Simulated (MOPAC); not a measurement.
CHClGaNO: geometry relaxation (part 1 of 2)

The run: geometry relaxation of CHClGaNO, SMILES O=C=[N][GaH][Cl]. Method and program: PM6-D3H4, closed shell, dispersion D3H4 (MOPAC 23.2.5).

The atoms were displaced at random from an optimised geometry.

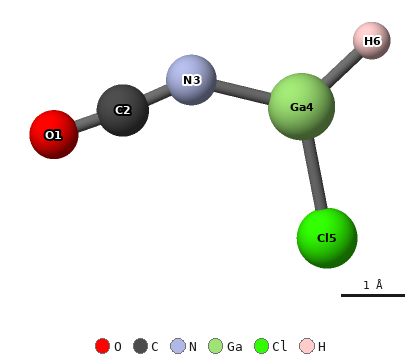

*The structure as given in the input (ball-and-stick view, seen on its broad side; atoms are numbered from 1 in the order of the input). Sticks mark near contacts.*

Bond lengths as drawn: Cl–Ga 2.15 Å, C–N 1.20 Å, C–O 1.17 Å, Ga–H 1.54 Å and Ga–N 1.82 Å.

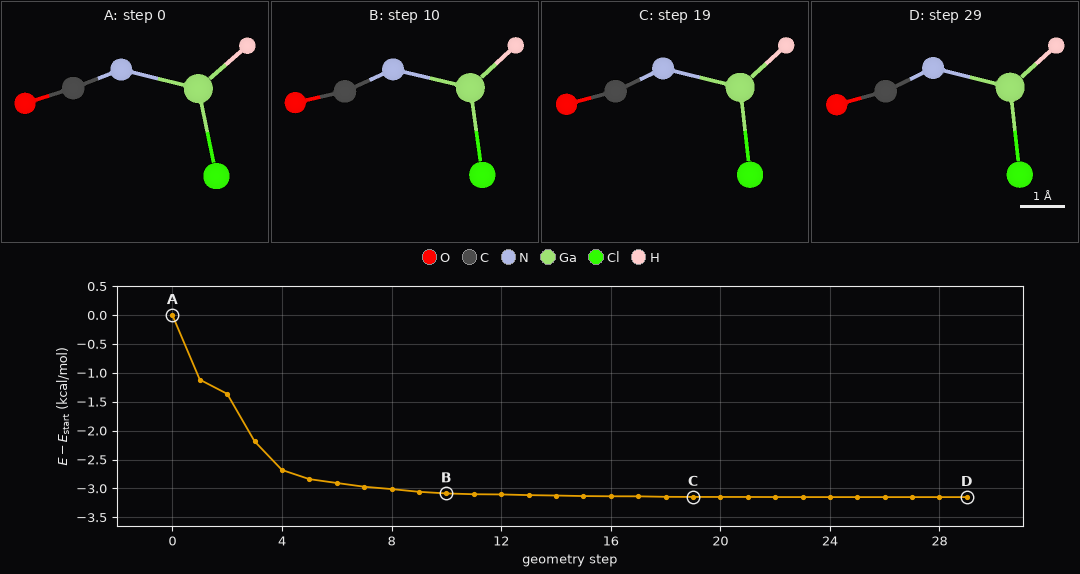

*Frames of the relaxation (ball-and-stick view, seen at a tilt) above the curves, on which the letters mark them (steps are counted from 0).*

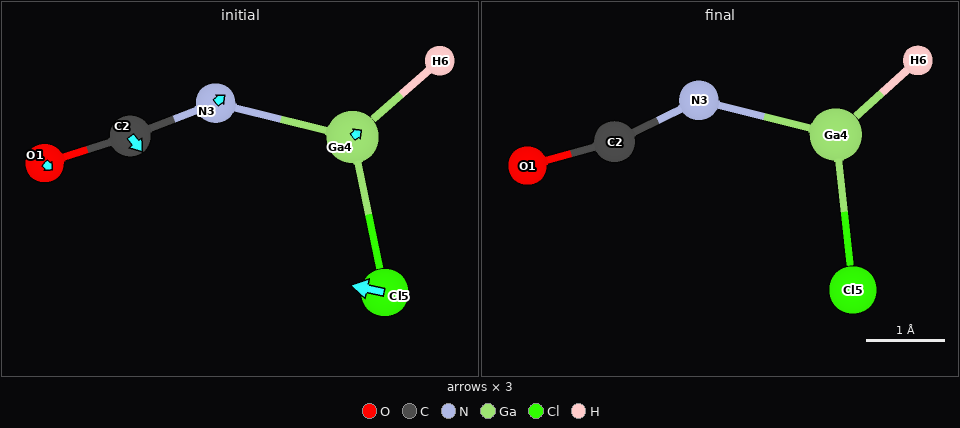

*Before (left) and after (right) the relaxation, at one scale (ball-and-stick view, seen at a tilt). The teal arrows give the displacements, magnified 3 times.*

The largest move after the best rigid fit is that of Cl5, 0.16 Å. By element the largest moves are Cl 0.16 Å, C 0.09 Å, N 0.06 Å, Ga 0.05 Å, O 0.05 Å, H 0.03 Å. Among the contacts that change: Ga4–H6 1.539 → 1.472 Å, C2–N3 1.200 → 1.231 Å, Ga4–Cl5 2.153 → 2.126 Å, O1–C2 1.166 → 1.173 Å. Among the angles that change: O1–C2–N3 175.1° → 169.0°, Cl5–Ga4–H6 122.1° → 128.2°, N3–Ga4–Cl5 115.1° → 109.9°. Over 29 geometry steps the energy falls by 3.15 kcal/mol. Largest force component: 2.7 eV/Å at the start, 0.00023 eV/Å at the end. (Atoms are counted from 1 in the order of the input.)

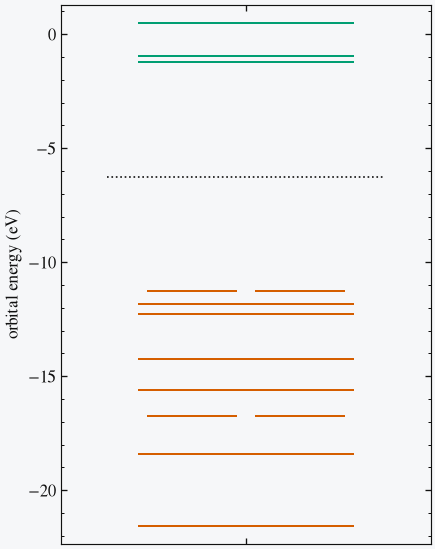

*Orbital energies near the frontier; the dotted line parts filled from empty levels, and levels within 0.02 eV of each other stand side by side.*

Highest filled −11.27 eV, lowest empty −1.23 eV, 10.04 eV apart.

The input that produced these results follows, with the program's output.

The input (chclgano.mop)
```
BONDS SINGLET CYCLES=300 DISP PRECISE GNORM=0.01 PM6-D3H4 AUX(PRECISION=6) THREADS=1
PM6-D3H4 optimise

O     -0.716348 +1    -2.622336 +1    -0.689727 +1
C     -0.697957 +1    -1.482066 +1    -0.447346 +1
N     -0.755402 +1    -0.297028 +1    -0.265968 +1
Ga     0.234987 +1     1.131858 +1     0.269785 +1
Cl     2.301896 +1     0.701778 +1     0.693622 +1
H     -0.351627 +1     2.547196 +1     0.412122 +1
```

Launch command:
```bash
mopac chclgano.mop
```

Log
```
MOPAC v23.2.5
PM6-D3H4 CALCULATION RESULTS

 *  PM6-D3H4   - CORRECT DISPERSION AND HYDROGEN BOND TERMS USING THE D3H4 METHOD
 *  SINGLET    - SPIN STATE DEFINED AS A SINGLET
 *  PRECISE    - TIGHTER CRITERIA TO BE USED
 *  THREADS=1  - MULTI-THREADING NOT USED
 *  CYCLES=    - DO A MAXIMUM OF 300 STEPS
 *  GNORM      - EXIT WHEN GRADIENT NORM DROPS BELOW 0.010
 *  AUX        - OUTPUT AUXILIARY INFORMATION
 *  DISP       - PRINT DISPERSION AND HYDROGEN BOND ENERGIES
 *  BONDS      - FINAL BOND-ORDER MATRIX TO BE PRINTED
BONDS SINGLET CYCLES=300 DISP PRECISE GNORM=0.01 PM6-D3H4 AUX(PRECISION=6) THREADS=1
 PM6-D3H4 optimise

   ATOM   CHEMICAL          X               Y               Z
  NUMBER   SYMBOL      (ANGSTROMS)     (ANGSTROMS)     (ANGSTROMS)

     1       O         -0.71634800  *  -2.62233600  *  -0.68972700  *
     2       C         -0.69795700  *  -1.48206600  *  -0.44734600  *
     3       N         -0.75540200  *  -0.29702800  *  -0.26596800  *
     4      Ga          0.23498700  *   1.13185800  *   0.26978500  *
     5      Cl          2.30189600  *   0.70177800  *   0.69362200  *
     6       H         -0.35162700  *   2.54719600  *   0.41212200  *

          CARTESIAN COORDINATES

    NO.       ATOM           X           Y           Z

     1         O         -0.7163     -2.6223     -0.6897
     2         C         -0.6980     -1.4821     -0.4473
     3         N         -0.7554     -0.2970     -0.2660
     4        Ga          0.2350      1.1319      0.2698
     5        Cl          2.3019      0.7018      0.6936
     6         H         -0.3516      2.5472      0.4121

           Empirical Formula: C H N O Ga Cl  =     6 atoms

      MOLECULAR POINT GROUP   :   Cs

 SINGLET STATE CALCULATION

      RHF CALCULATION, NO. OF DOUBLY OCCUPIED LEVELS = 13

          Geometry optimization using EF

          DIAGONAL MATRIX USED AS START HESSIAN

 CYCLE:     1 TIME:   0.016 TIME LEFT:  2.00D  GRAD.:    88.484 HEAT: -58.76522
 CYCLE:     2 TIME:   0.008 TIME LEFT:  2.00D  GRAD.:    81.907 HEAT: -59.88183
 CYCLE:     3 TIME:   0.008 TIME LEFT:  2.00D  GRAD.:    87.109 HEAT: -60.12757
 CYCLE:     4 TIME:   0.000 TIME LEFT:  2.00D  GRAD.:    45.095 HEAT: -60.94931
 CYCLE:     5 TIME:   0.000 TIME LEFT:  2.00D  GRAD.:    22.651 HEAT: -61.44542
 CYCLE:     6 TIME:   0.008 TIME LEFT:  2.00D  GRAD.:     9.462 HEAT: -61.60389
 CYCLE:     7 TIME:   0.000 TIME LEFT:  2.00D  GRAD.:     6.523 HEAT: -61.67031
 CYCLE:     8 TIME:   0.008 TIME LEFT:  2.00D  GRAD.:     4.744 HEAT: -61.73543
 CYCLE:     9 TIME:   0.000 TIME LEFT:  2.00D  GRAD.:     5.051 HEAT: -61.77605
 CYCLE:    10 TIME:   0.008 TIME LEFT:  2.00D  GRAD.:     4.974 HEAT: -61.82324
 CYCLE:    11 TIME:   0.000 TIME LEFT:  2.00D  GRAD.:     3.175 HEAT: -61.85145
 CYCLE:    12 TIME:   0.008 TIME LEFT:  2.00D  GRAD.:     1.892 HEAT: -61.86522
 CYCLE:    13 TIME:   0.000 TIME LEFT:  2.00D  GRAD.:     1.507 HEAT: -61.86879
 CYCLE:    14 TIME:   0.008 TIME LEFT:  2.00D  GRAD.:     2.273 HEAT: -61.88059
 CYCLE:    15 TIME:   0.000 TIME LEFT:  2.00D  GRAD.:     2.116 HEAT: -61.88761
 CYCLE:    16 TIME:   0.000 TIME LEFT:  2.00D  GRAD.:     2.022 HEAT: -61.89713
 CYCLE:    17 TIME:   0.008 TIME LEFT:  2.00D  GRAD.:     0.950 HEAT: -61.90069
 CYCLE:    18 TIME:   0.000 TIME LEFT:  2.00D  GRAD.:     0.880 HEAT: -61.90142
 CYCLE:    19 TIME:   0.008 TIME LEFT:  2.00D  GRAD.:     1.080 HEAT: -61.91015
 CYCLE:    20 TIME:   0.000 TIME LEFT:  2.00D  GRAD.:     0.539 HEAT: -61.91177
 CYCLE:    21 TIME:   0.008 TIME LEFT:  2.00D  GRAD.:     0.404 HEAT: -61.91235
 CYCLE:    22 TIME:   0.000 TIME LEFT:  2.00D  GRAD.:     0.376 HEAT: -61.91261
 CYCLE:    23 TIME:   0.008 TIME LEFT:  2.00D  GRAD.:     0.650 HEAT: -61.91395
 CYCLE:    24 TIME:   0.000 TIME LEFT:  2.00D  GRAD.:     0.339 HEAT: -61.91448
 CYCLE:    25 TIME:   0.008 TIME LEFT:  2.00D  GRAD.:     0.149 HEAT: -61.91477
 CYCLE:    26 TIME:   0.000 TIME LEFT:  2.00D  GRAD.:     0.114 HEAT: -61.91490
 CYCLE:    27 TIME:   0.008 TIME LEFT:  2.00D  GRAD.:     0.042 HEAT: -61.91495
 CYCLE:    28 TIME:   0.000 TIME LEFT:  2.00D  GRAD.:     0.010 HEAT: -61.91495
 CYCLE:    29 TIME:   0.000 TIME LEFT:  2.00D  GRAD.:     0.013 HEAT: -61.91495
 CYCLE:    30 TIME:   0.008 TIME LEFT:  2.00D  GRAD.:     0.007 HEAT: -61.91495

     GRADIENT =  0.00673 IS LESS THAN CUTOFF =  0.01000

 -------------------------------------------------------------------------------
 BONDS SINGLET CYCLES=300 DISP PRECISE GNORM=0.01 PM6-D3H4 AUX(PRECISION=6) THREADS=1
 PM6-D3H4 optimise

     GEOMETRY OPTIMISED USING EIGENVECTOR FOLLOWING (EF).
     SCF FIELD WAS ACHIEVED

                              PM6-D3H4 CALCULATION

          FINAL HEAT OF FORMATION =        -61.91495 KCAL/MOL =    -259.05215 KJ/MOL

          TOTAL ENERGY            =     -21274.10363 KCAL/MOL = ELECTRONIC ENERGY + CORE-CORE REPULSION
          ENERGY OF ATOMS         =      21212.68416 KCAL/MOL
                              SUM =        -61.41947 KCAL/MOL
          DISPERSION ENERGY       =         -0.49548 KCAL/MOL
                              SUM =        -61.91495 KCAL/MOL = FINAL HEAT OF FORMATION

          TOTAL ENERGY            =       -922.53245 EV
          ELECTRONIC ENERGY       =      -2323.12880 EV
          CORE-CORE REPULSION     =       1400.59635 EV
          COSMO AREA              =        124.09 SQUARE ANGSTROMS
          COSMO VOLUME            =        109.54 CUBIC ANGSTROMS

          GRADIENT NORM           =          0.00673          =       0.00275 PER ATOM
          IONIZATION POTENTIAL    =         11.267639 EV
          HOMO LUMO ENERGIES (EV) =        -11.268 -1.232
          NO. OF FILLED LEVELS    =         13
          MOLECULAR WEIGHT        =        148.2130         POINT GROUP:  Cs

          MOLECULAR DIMENSIONS (Angstroms)

            Atom       Atom       Distance
            H     6    O     1     5.25092
            N     3   Cl     5     3.01578
            O     1    N     3     0.00003

          SCF CALCULATIONS        =         33

          WALL-CLOCK TIME         =      0.133 SECONDS
          COMPUTATION TIME        =      0.131 SECONDS

   ATOM   CHEMICAL          X               Y               Z
  NUMBER   SYMBOL      (ANGSTROMS)     (ANGSTROMS)     (ANGSTROMS)

     1       O         -0.65215256  *  -2.60767462  *  -0.66873327  *
     2       C         -0.59478291  *  -1.45977939  *  -0.43379814  *
     3       N         -0.76434097  *  -0.25499359  *  -0.24376006  *
     4      Ga          0.22120705  *   1.18205638  *   0.27520201  *
     5      Cl          2.22603356  *   0.58545179  *   0.65388328  *
     6       H         -0.36568700  *   2.52751516  *   0.38954843  *

                             CARTESIAN COORDINATES

   1    O       -0.652152561    -2.607674621    -0.668733274
   2    C       -0.594782914    -1.459779394    -0.433798140
   3    N       -0.764340965    -0.254993592    -0.243760060
   4   Ga        0.221207048     1.182056379     0.275202014
   5   Cl        2.226033560     0.585451786     0.653883284
   6    H       -0.365687004     2.527515158     0.389548430

           Empirical Formula: C H N O Ga Cl  =     6 atoms

      MOLECULAR POINT GROUP   :   Cs

                  EIGENVALUES
 -33.82529 -32.45399 -26.52408 -21.55930 -18.43394 -16.74731 -16.73790 -15.61583
 -14.26031 -12.27018 -11.82658 -11.27158 -11.26764  -1.23242  -0.96443   0.48014
   0.82057   1.16016   3.21103   3.58192   4.76501  88.50597  88.61194  88.64555
  89.13410  89.13573

              NET ATOMIC CHARGES AND DIPOLE CONTRIBUTIONS
```
